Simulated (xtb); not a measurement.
# GFN2-xTB run of C2H9GaSi (SMILES C[CH2][GaH][SiH3])

Aim: the vertical ionisation energy of C2H9GaSi at GFN2-xTB, from 2 runs. 

Program for the calculation: xtb 6.7.1.

14 further runs of the same task are left out: 14 set aside as unsound or not needed.

## Step 1: Starting point

The species is C2H9GaSi (13 atoms), meant as a singlet with charge 0. SMILES: `C[CH2][GaH][SiH3]`. The shape comes from GFN2-xTB, which is rough for such elements, and wasn't checked as a minimum. This is one conformer, not always the lowest.

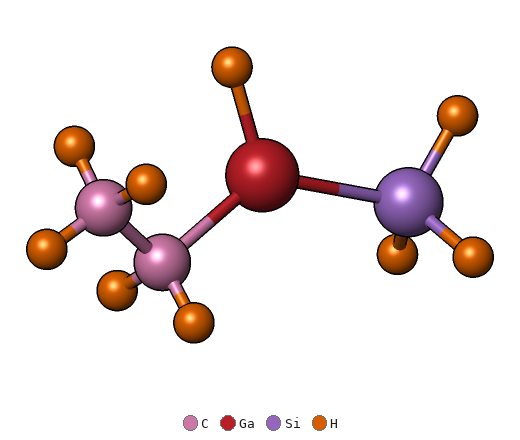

The structure, seen from a chosen angle (carbon pink, gallium red, silicon purple, hydrogen orange).

## Step 2: Energy and gradient at GFN2-xTB

File mol.xyz:

```xyz
13

C     -0.401250     2.347880    -0.087540
C     -0.973450     0.947680     0.174440
Ga     0.445410    -0.459420    -0.358010
Si     0.766310    -2.796690     0.209550
H     -1.133460     3.130030     0.117640
H     -0.086460     2.434740    -1.130210
H      0.477870     2.524290     0.537230
H     -1.255410     0.845920     1.232870
H     -1.905750     0.821590    -0.395510
H      1.554520     0.231600    -1.352390
H      1.973550    -3.380520    -0.407970
H     -0.368690    -3.646760    -0.207420
H      0.906810    -3.000340     1.667320
```

The run is started by

```
xtb mol.xyz -c 0 --gfn 2 --grad --json | tee out.txt
```

Output:

```text
* xtb version 6.7.1
[...]
          :  # basis functions                  37          :
[...]
          :  # electrons                        24          :
[...]
          :  Hamiltonian                  GFN2-xTB          :
[...]
          :  net charge                          0          :
          :  unpaired electrons                  0          :
[...]
   *** convergence criteria satisfied after 12 iterations ***
[...]
         ::                     SUMMARY                     ::
         :::::::::::::::::::::::::::::::::::::::::::::::::::::
         :: total energy             -11.755304112932 Eh    ::
         :: gradient norm              0.000438511685 Eh/a0 ::
         :: HOMO-LUMO gap              3.842687411196 eV    ::
         ::.................................................::
         :: SCC energy               -11.882910314049 Eh    ::
         :: -> isotropic ES            0.020460894343 Eh    ::
         :: -> anisotropic ES          0.003324669742 Eh    ::
         :: -> anisotropic XC          0.005698294109 Eh    ::
         :: -> dispersion             -0.007077702036 Eh    ::
         :: repulsion energy           0.127606201117 Eh    ::
         :: add. restraining           0.000000000000 Eh    ::
         :: total charge               0.000000000000 e     ::
         :::::::::::::::::::::::::::::::::::::::::::::::::::::
[...]
        12        2.0000           -0.3586955              -9.7606 (HOMO)
        13                         -0.2174793              -5.9179 (LUMO)
[...]
     #   Z          covCN         q      C6AA      α(0)
     1   6 C        3.771    -0.087    22.185     6.712
     2   6 C        3.666    -0.117    23.023     6.881
     3  31 Ga       2.658     0.011   218.522    33.151
     4  14 Si       3.664     0.406    99.752    19.142
     5   1 H        0.924     0.032     2.560     2.502
     6   1 H        0.924     0.058     2.219     2.329
     7   1 H        0.924     0.042     2.425     2.435
     8   1 H        0.923     0.033     2.538     2.492
     9   1 H        0.923     0.036     2.503     2.474
    10   1 H        0.867    -0.166     8.605     4.594
    11   1 H        0.915    -0.074     4.740     3.405
    12   1 H        0.914    -0.086     5.111     3.536
    13   1 H        0.914    -0.088     5.165     3.555
[...]
     #   Z sym  total        # sym  WBO       # sym  WBO       # sym  WBO
 ---------------------------------------------------------------------------
     1   6 C    3.996 --     2 C    0.997     5 H    0.982     7 H    0.967
                             6 H    0.961
     2   6 C    3.951 --     1 C    0.997     9 H    0.928     8 H    0.927
                             3 Ga   0.872     4 Si   0.138
     3  31 Ga   2.949 --     2 C    0.872     4 Si   0.799    10 H    0.778
     4  14 Si   3.592 --    12 H    0.849    13 H    0.848    11 H    0.846
                             3 Ga   0.799     2 C    0.138    10 H    0.107
     5   1 H    0.992 --     1 C    0.982
     6   1 H    0.995 --     1 C    0.961
     7   1 H    0.998 --     1 C    0.967
     8   1 H    0.999 --     2 C    0.927
     9   1 H    0.998 --     2 C    0.928
    10   1 H    0.972 --     3 Ga   0.778     4 Si   0.107
[...]
molecular dipole:
                 x           y           z       tot (Debye)
 q only:       -0.227      -0.486       0.343
   full:       -0.374      -0.149       0.325       1.316
molecular quadrupole (traceless):
[...]
          | TOTAL ENERGY              -11.755304112932 Eh   |
          | GRADIENT NORM               0.000438511685 Eh/α |
          | HOMO-LUMO GAP               3.842687411196 eV   |
           -------------------------------------------------
[...]
```

Standard error:

```text
normal termination of xtb
```

It took 0.029 s on 1 thread of AMD EPYC 9R45 (Zen 5), shared host.

## Step 3: The doublet cation at the same level

File struc.tmol:

```
$coord
     -0.758252607506      4.436850173486     -0.165426624950  c
     -1.839553896017      1.790855653785      0.329643825180  c
      0.841702913170     -0.868177976176     -0.676540849877  ga
      1.448116026562     -5.284978155480      0.395992109415  si
     -2.141928973218      5.914899461862      0.222307381301  h
     -0.163385720735      4.600991784671     -2.135787363313  h
      0.903043423175      4.770216759132      1.015217565933  h
     -2.372381074116      1.598557123343      2.329786647267  h
     -3.601345562006      1.552580086731     -0.747405579551  h
      2.937617055253      0.437660570463     -2.555646713683  h
      3.729468993255     -6.388256958820     -0.770951567064  h
     -0.696723124888     -6.891377642240     -0.391966992770  h
      1.713622547072     -5.669820880760      3.150778162111  h
$end
```

The run is started by

```
xtb struc.tmol --gfn 2 --grad -c 1 -u 1 | tee xtb.out
```

Output:

```text
* xtb version 6.7.1
[...]
          :  # basis functions                  37          :
[...]
          :  # electrons                        23          :
[...]
          :  Hamiltonian                  GFN2-xTB          :
[...]
          :  net charge                          1          :
          :  unpaired electrons                  1          :
[...]
   *** convergence criteria satisfied after 14 iterations ***
[...]
         ::                     SUMMARY                     ::
         :::::::::::::::::::::::::::::::::::::::::::::::::::::
         :: total energy             -11.305014535670 Eh    ::
         :: gradient norm              0.055383820134 Eh/a0 ::
         :: HOMO-LUMO gap              3.684873158012 eV    ::
         ::.................................................::
         :: SCC energy               -11.432620736783 Eh    ::
         :: -> isotropic ES            0.109324059135 Eh    ::
         :: -> anisotropic ES         -0.011377375216 Eh    ::
         :: -> anisotropic XC          0.005691859253 Eh    ::
         :: -> dispersion             -0.005795408383 Eh    ::
         :: repulsion energy           0.127606201113 Eh    ::
         :: add. restraining           0.000000000000 Eh    ::
         :: total charge               1.000000000000 e     ::
         :::::::::::::::::::::::::::::::::::::::::::::::::::::
[...]
        12        1.0001           -0.5418152             -14.7435 (HOMO)
        13                         -0.4063986             -11.0587 (LUMO)
[...]
     #   Z          covCN         q      C6AA      α(0)
     1   6 c        3.771    -0.113    22.688     6.788
     2   6 c        3.666    -0.098    22.646     6.825
     3  31 ga       2.658     0.211   213.376    32.758
     4  14 si       3.664     0.504    97.316    18.907
     5   1 h        0.924     0.124     1.581     1.966
     6   1 h        0.924     0.108     1.717     2.049
     7   1 h        0.924     0.090     1.876     2.142
     8   1 h        0.923     0.100     1.782     2.087
     9   1 h        0.923     0.105     1.742     2.064
    10   1 h        0.867    -0.086     5.119     3.543
    11   1 h        0.915     0.029     2.596     2.520
    12   1 h        0.914     0.014     2.829     2.631
    13   1 h        0.914     0.011     2.878     2.654
[...]
     #   Z sym  total        # sym  WBO       # sym  WBO       # sym  WBO
 ---------------------------------------------------------------------------
     1   6 c    3.980 --     2 c    1.029     7 h    0.952     6 h    0.935
                             5 h    0.912     3 ga   0.126
     2   6 c    3.931 --     1 c    1.029     8 h    0.913     9 h    0.913
                             3 ga   0.780    10 h    0.163
     3  31 ga   2.670 --     2 c    0.780    10 h    0.729     4 si   0.604
                             1 c    0.126
     4  14 si   3.300 --    13 h    0.836    12 h    0.835    11 h    0.831
                             3 ga   0.604
     5   1 h    0.959 --     1 c    0.912
     6   1 h    0.984 --     1 c    0.935
     7   1 h    0.990 --     1 c    0.952
     8   1 h    0.990 --     2 c    0.913
     9   1 h    0.989 --     2 c    0.913
[...]
molecular dipole:
                 x           y           z       tot (Debye)
 q only:        0.221      -1.920       0.314
   full:        0.121      -1.723       0.263       4.440
molecular quadrupole (traceless):
[...]
          | TOTAL ENERGY              -11.305014535670 Eh   |
          | GRADIENT NORM               0.055383820134 Eh/α |
          | HOMO-LUMO GAP               3.684873158012 eV   |
           -------------------------------------------------
[...]
```

Standard error:

```text
normal termination of xtb
```

Wall time 0.029 s (1 thread of AMD EPYC 9R45 (Zen 5), shared host).

## Step 4: What came out

Level: GFN2-xTB.

| quantity | value |
| --- | --- |
| singlet C2H9GaSi: total energy | -11.75530 Eh |
| singlet C2H9GaSi: dipole moment | 1.32 D |
| singlet C2H9GaSi: HOMO energy | -9.76 eV |
| singlet C2H9GaSi: LUMO energy | -5.92 eV |
| singlet C2H9GaSi: HOMO–LUMO gap | 3.84 eV |
| singlet C2H9GaSi: dispersion energy | -18.58 kJ/mol |
| singlet C2H9GaSi: largest force on an atom | 0.010 eV/Å |
| singlet C2H9GaSi: mean polarisability (D4 model) | 93.2 bohr³ |
| doublet cation: total energy | -11.30501 Eh |
| doublet cation: HOMO energy (partly filled) | -14.74 eV |
| doublet cation: LUMO energy | -11.06 eV |
| doublet cation: dispersion energy | -15.22 kJ/mol |
| doublet cation: largest force on an atom | 1.796 eV/Å |
| doublet cation: mean polarisability (D4 model) | 86.9 bohr³ |
| vertical ionisation energy (to the doublet cation) | 12.253 eV |

What this shows: The vertical ionisation energy comes to 12.25 eV (1182 kJ/mol). xTB total energies overstate such differences by several eV unless an empirical shift is taken off; none is applied here. Mulliken charges (singlet C2H9GaSi) run from -0.17 on H10 to +0.41 on Si4. Mulliken charges (doublet cation) run from -0.11 on C1 to +0.50 on Si4.
